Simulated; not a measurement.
# CH4O2: geometry relaxation

CH4O2, computed with B3LYP/6-31G*, RKS.

The geometry comes from this level: PBE0-D4/def2-TZVP. Figures and captions count atoms from 1; the log counts them from 0 in places.

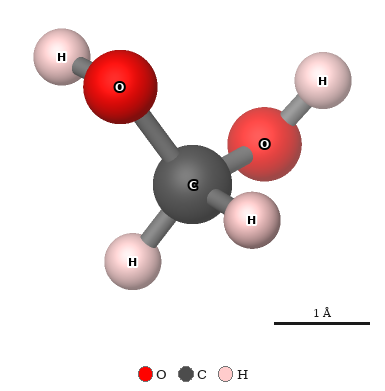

Fig. 1: The input geometry (ball-and-stick view, seen at a tilt). Bond lengths as drawn: C–H 1.09 Å, C–O 1.40 Å and H–O 0.96 Å.

### Input file
```yaml
crystal:
  periodic: [false, false, false]
  atoms:
    - {symbol: O, position_ang: [-1.036860, 0.556710, 0.316610]}
    - {symbol: C, position_ang: [-0.087300, -0.397120, -0.055620]}
    - {symbol: O, position_ang: [1.190480, 0.142040, -0.218750]}
    - {symbol: H, position_ang: [-1.091740, 1.210200, -0.387450]}
    - {symbol: H, position_ang: [-0.328420, -0.862350, -1.017040]}
    - {symbol: H, position_ang: [-0.114970, -1.154590, 0.734550]}
    - {symbol: H, position_ang: [1.468830, 0.505120, 0.627690]}
basis:
  gaussian:
    orbitals: "6-31G*"
magnetization:
  spin_polarized: false
hamiltonian:
  xc: {name: B3LYP}
relax:
  f_tol: 0.002
output: {orbitals: {seedname: orbitals}}
```

Run on 1 thread of Arm Neoverse V2, 112 GiB of memory available, shared host.

Launch command:
```bash
dft run run.yaml --threads 1 --pin off --max-ram 2610MiB --events-out events.jsonl --progress --plain --runs-dir runs
```

### Log
```
The last accepted step is kept in runs//last_step.txt (removed where the run ends without a failure and the disk answers)
Functional definition: B3LYP
  name "B3LYP"
  parameter a0 = 0.2
  parameter ax = 0.72
  parameter ac = 0.81
  exchange = (1 - a0 - ax)*slater_x + ax*b88_x + a0*exact_x
  correlation = (1 - ac)*vwn_rpa_c + ac*lyp_c
578 factors; integrals over basis functions are off by at most 3.2e-4 eV
mean field evaluation 1: about -5190.7696 eV, gradient 5.3e1 eV
mean field evaluation 2: about -5187.2072 eV, gradient 7.1e1 eV
mean field evaluation 4: about -5195.6296 eV, gradient 1.7e0 eV
mean field evaluation 8: about -5195.6347 eV, gradient 1.8e-2 eV
mean field -5195.63466732 eV, -190.9360522962 hartree, gradient 3.6e-5 eV, S^2 0.000000; 0 other end points of the search recorded, 0 dependent functions left out
the calculation of the forces begins
reference -5195.63481020 eV, -190.9360575470 hartree; 13, 13 occupied and 40, 40 virtual orbitals, 578 factors
relax step   1: F+E_penalty+E_count = -5195.63466732 eV  Δ(F+E_penalty+E_count) = +0.000e0 eV  max|allowed force component| = 5.341e-1 eV/Å  Δτ_max = 0.0000 Å  (23 SCF iters, accepted)
these checks for a lower state are left out or cut short: starts, cluster_reference, orbital_swaps, neighbouring_geometries, increment
578 factors; integrals over basis functions are off by at most 3.3e-4 eV
mean field evaluation 16: about -5195.6441 eV, gradient 2.0e-3 eV
mean field -5195.64317387 eV, -190.9363649063 hartree, gradient 2.1e-5 eV, S^2 0.000000; 0 other end points of the search recorded, 0 dependent functions left out
the calculation of the forces begins
reference -5195.64331626 eV, -190.9363701389 hartree; 13, 13 occupied and 40, 40 virtual orbitals, 578 factors
relax step   2: F+E_penalty+E_count = -5195.64317387 eV  Δ(F+E_penalty+E_count) = -8.507e-3 eV  max|allowed force component| = 1.837e-1 eV/Å  Δτ_max = 0.0081 Å  (25 SCF iters, accepted)
these checks for a lower state are left out or cut short: starts, cluster_reference, orbital_swaps, neighbouring_geometries, increment
578 factors; integrals over basis functions are off by at most 3.3e-4 eV
mean field -5195.64488259 eV, -190.9364277006 hartree, gradient 2.2e-5 eV, S^2 0.000000; 0 other end points of the search recorded, 0 dependent functions left out
the calculation of the forces begins
reference -5195.64502446 eV, -190.9364329140 hartree; 13, 13 occupied and 40, 40 virtual orbitals, 578 factors
relax step   3: F+E_penalty+E_count = -5195.64488259 eV  Δ(F+E_penalty+E_count) = -1.709e-3 eV  max|allowed force component| = 2.868e-2 eV/Å  Δτ_max = 0.0116 Å  (25 SCF iters, accepted)
these checks for a lower state are left out or cut short: starts, cluster_reference, orbital_swaps, neighbouring_geometries, increment
578 factors; integrals over basis functions are off by at most 3.3e-4 eV
mean field evaluation 32: about -5195.6448 eV, gradient 2.1e-5 eV
mean field -5195.64476948 eV, -190.9364235438 hartree, gradient 1.4e-5 eV, S^2 0.000000; 0 other end points of the search recorded, 0 dependent functions left out
the calculation of the forces begins
reference -5195.64491109 eV, -190.9364287480 hartree; 13, 13 occupied and 40, 40 virtual orbitals, 578 factors
relax step   4: F+E_penalty+E_count = -5195.64476948 eV  Δ(F+E_penalty+E_count) = +1.131e-4 eV  max|allowed force component| = 5.764e-2 eV/Å  Δτ_max = 0.0146 Å  (25 SCF iters, rejected (line search))
these checks for a lower state are left out or cut short: starts, cluster_reference, orbital_swaps, neighbouring_geometries, increment
578 factors; integrals over basis functions are off by at most 3.3e-4 eV
mean field -5195.64503196 eV, -190.9364331899 hartree, gradient 1.2e-5 eV, S^2 0.000000; 0 other end points of the search recorded, 0 dependent functions left out
the calculation of the forces begins
reference -5195.64517363 eV, -190.9364383960 hartree; 13, 13 occupied and 40, 40 virtual orbitals, 578 factors
relax step   5: F+E_penalty+E_count = -5195.64503196 eV  Δ(F+E_penalty+E_count) = -1.494e-4 eV  max|allowed force component| = 6.889e-3 eV/Å  Δτ_max = 0.0071 Å  (21 SCF iters, accepted)
these checks for a lower state are left out or cut short: starts, cluster_reference, orbital_swaps, neighbouring_geometries, increment
578 factors; integrals over basis functions are off by at most 3.3e-4 eV
mean field -5195.64504387 eV, -190.9364336275 hartree, gradient 7.4e-5 eV, S^2 0.000000; 0 other end points of the search recorded, 0 dependent functions left out
the calculation of the forces begins
reference -5195.64518547 eV, -190.9364388314 hartree; 13, 13 occupied and 40, 40 virtual orbitals, 578 factors
relax step   6: F+E_penalty+E_count = -5195.64504387 eV  Δ(F+E_penalty+E_count) = -1.191e-5 eV  max|allowed force component| = 8.268e-4 eV/Å  Δτ_max = 0.0026 Å  (18 SCF iters, accepted)
```

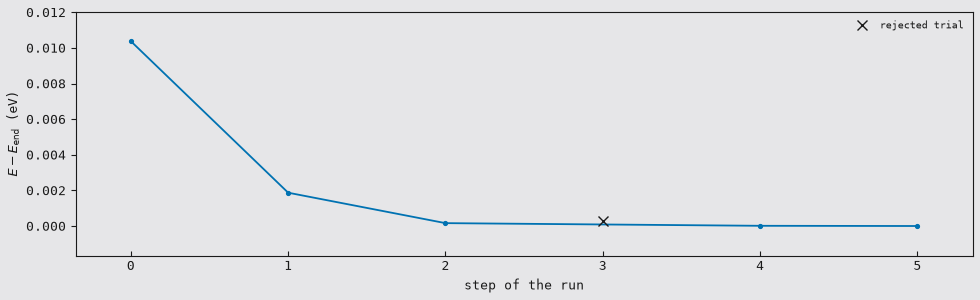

Fig. 2: Progress of the relaxation, step by step (the first geometry is step 0 here and step 1 in the log).

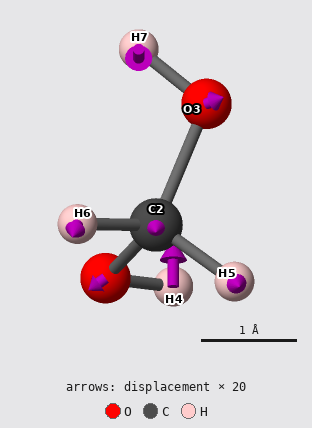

Fig. 3: The starting structure with the displacements as pink arrows, magnified 20 times (ball-and-stick view, seen at an oblique angle). The two geometries are laid on each other by the best rigid fit. After 5 geometry steps the energy has fallen by 0.010 eV. The largest force component goes from 0.53 to 0.00083 eV/Å. The line search rejected the trial step at point 3 (counted from 0) and went back. The largest moves after the best rigid fit, 0.027 Å, are those of H4 and H7. By element the largest moves are H 0.027 Å, O 0.011 Å, C 0.009 Å. Among the contacts that change: C2–O3 1.396 → 1.407 Å, O1–H4 0.962 → 0.971 Å. (Atoms are counted from 1 in the order of the input.)

```
578 factors; integrals over basis functions are off by at most 3.3e-4 eV
mean field -5195.64504387 eV, -190.9364336275 hartree, gradient 7.4e-5 eV, S^2 0.000000; 1 other end points of the search recorded, 0 dependent functions left out
the calculation of the forces begins
reference -5195.64518547 eV, -190.9364388314 hartree; 13, 13 occupied and 40, 40 virtual orbitals, 578 factors
Total energy: -5195.64518547 eV, -190.9364388314 hartree
Atom 0 at    -1.045271     0.554290     0.323594 Å, force     0.000827     0.000249    -0.000523 eV/Å
Atom 1 at    -0.089145    -0.405518    -0.056797 Å, force    -0.000055    -0.000245    -0.000031 eV/Å
Atom 2 at     1.197532     0.138300    -0.226596 Å, force    -0.000678     0.000421     0.000615 eV/Å
Atom 3 at    -1.069557     1.223191    -0.380441 Å, force    -0.000111    -0.000047     0.000196 eV/Å
Atom 4 at    -0.327741    -0.873085    -1.020522 Å, force    -0.000270    -0.000012    -0.000787 eV/Å
Atom 5 at    -0.120209    -1.164597     0.735129 Å, force     0.000196    -0.000330     0.000738 eV/Å
Atom 6 at     1.454411     0.527428     0.625622 Å, force     0.000092    -0.000036    -0.000208 eV/Å
Dipole moment:     0.015526     0.070627     0.009892 e Å
```

### Trajectory as extended XYZ (Å, eV, eV/Å), 6 frames, from step=1 to step=6
```
7
Properties=species:S:1:pos:R:3:forces:R:3 step=1 energy=-5195.63467
O    -1.0369    0.5567    0.3166   -0.3297  -0.0614   0.5182
C    -0.0873   -0.3971   -0.0556   -0.0373  -0.1700  -0.0240
O     1.1905    0.1420   -0.2188    0.3043  -0.0533  -0.5341
H    -1.0917    1.2102   -0.3875    0.0254   0.2784  -0.3393
H    -0.3284   -0.8623   -1.0170    0.0183  -0.0767  -0.0835
H    -0.1150   -1.1546    0.7346   -0.0530  -0.0814   0.0615
H     1.4688    0.5051    0.6277    0.0719   0.1644   0.4012
7
Properties=species:S:1:pos:R:3:forces:R:3 step=2 energy=-5195.64317
O    -1.0433    0.5559    0.3203   -0.1369   0.0227   0.1837
C    -0.0877   -0.3989   -0.0559   -0.0297  -0.1353  -0.0190
O     1.1962    0.1397   -0.2229    0.1444   0.0116  -0.1789
H    -1.0891    1.2176   -0.3855    0.0304   0.0712  -0.1062
H    -0.3259   -0.8684   -1.0183    0.0061  -0.0067  -0.0269
H    -0.1199   -1.1592    0.7343   -0.0099  -0.0104   0.0246
H     1.4696    0.5132    0.6279   -0.0044   0.0468   0.1226
7
Properties=species:S:1:pos:R:3:forces:R:3 step=3 energy=-5195.64488
O    -1.0460    0.5550    0.3230   -0.0138   0.0203   0.0051
C    -0.0887   -0.4033   -0.0565   -0.0063  -0.0287  -0.0040
O     1.1984    0.1385   -0.2259    0.0212   0.0134  -0.0003
H    -1.0790    1.2224   -0.3825    0.0173  -0.0182   0.0040
H    -0.3258   -0.8720   -1.0206   -0.0019   0.0101   0.0105
H    -0.1215   -1.1629    0.7356    0.0065   0.0108  -0.0076
H     1.4626    0.5223    0.6268   -0.0230  -0.0078  -0.0076
7
Properties=species:S:1:pos:R:3:forces:R:3 step=4 energy=-5195.64477 accepted=F
O    -1.0476    0.5511    0.3213    0.0076   0.0511   0.0209
C    -0.0893   -0.4061   -0.0569   -0.0127  -0.0576  -0.0081
O     1.1982    0.1339   -0.2254    0.0153   0.0532  -0.0063
H    -1.0661    1.2264   -0.3770   -0.0002  -0.0143  -0.0042
H    -0.3278   -0.8731   -1.0210    0.0095  -0.0122   0.0010
H    -0.1202   -1.1647    0.7355   -0.0136  -0.0065  -0.0036
H     1.4528    0.5326    0.6233   -0.0060  -0.0137   0.0003
7
Properties=species:S:1:pos:R:3:forces:R:3 step=5 energy=-5195.64503
O    -1.0456    0.5544    0.3234   -0.0006   0.0046  -0.0004
C    -0.0891   -0.4051   -0.0567    0.0001   0.0004   0.0000
O     1.1979    0.1382   -0.2264    0.0024   0.0037   0.0015
H    -1.0721    1.2230   -0.3810    0.0048  -0.0064   0.0022
H    -0.3273   -0.8726   -1.0207   -0.0006   0.0002   0.0027
H    -0.1205   -1.1640    0.7354    0.0008   0.0006  -0.0026
H     1.4566    0.5261    0.6259   -0.0069  -0.0031  -0.0035
7
Properties=species:S:1:pos:R:3:forces:R:3 step=6 energy=-5195.64504
O    -1.0453    0.5543    0.3236    0.0008   0.0002  -0.0005
C    -0.0891   -0.4055   -0.0568   -0.0001  -0.0002   0.0000
O     1.1975    0.1383   -0.2266   -0.0007   0.0004   0.0006
H    -1.0696    1.2232   -0.3804   -0.0001   0.0000   0.0002
H    -0.3277   -0.8731   -1.0205   -0.0003   0.0000  -0.0008
H    -0.1202   -1.1646    0.7351    0.0002  -0.0003   0.0007
H     1.4544    0.5274    0.6256    0.0001   0.0000  -0.0002
```

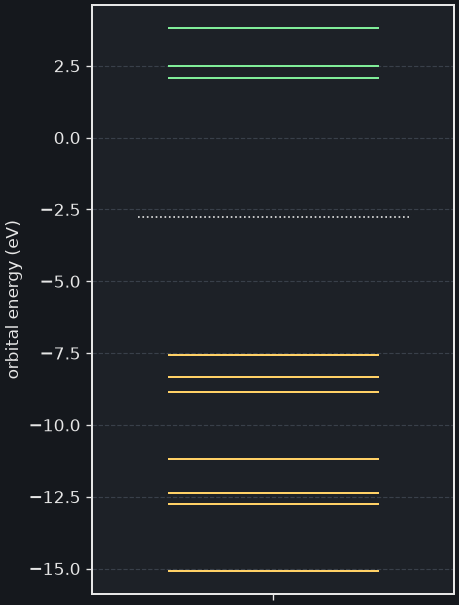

Fig. 4: Orbital energies near the frontier; the dotted line parts filled from empty levels, and levels within 0.02 eV of each other stand side by side. Highest filled −7.58 eV, lowest empty 2.06 eV, 9.64 eV apart.

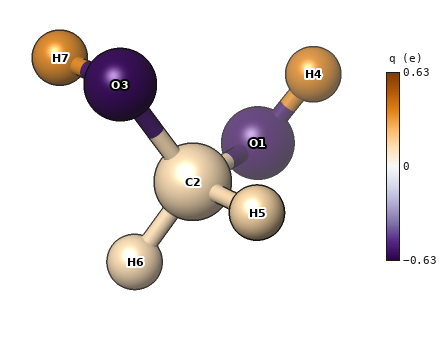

Fig. 5: Mulliken charges, as the colour of each atom (ball-and-stick view, seen at a tilt; atoms are numbered from 1 in the order of the input). By element: O −0.60, C +0.14 and H +0.14 to +0.39 e.

### Results in brief

- outcome: converged
- total energy: −190.936439 hartree
- basis functions: 53
- largest force: 0.001 eV/Å
- SCF solution under orbital rotations: stable
- HOMO: −7.58 eV
- LUMO: 2.06 eV
- dipole moment: 0.35 D
- wall time: 9 s
- peak memory: 0.1 GiB
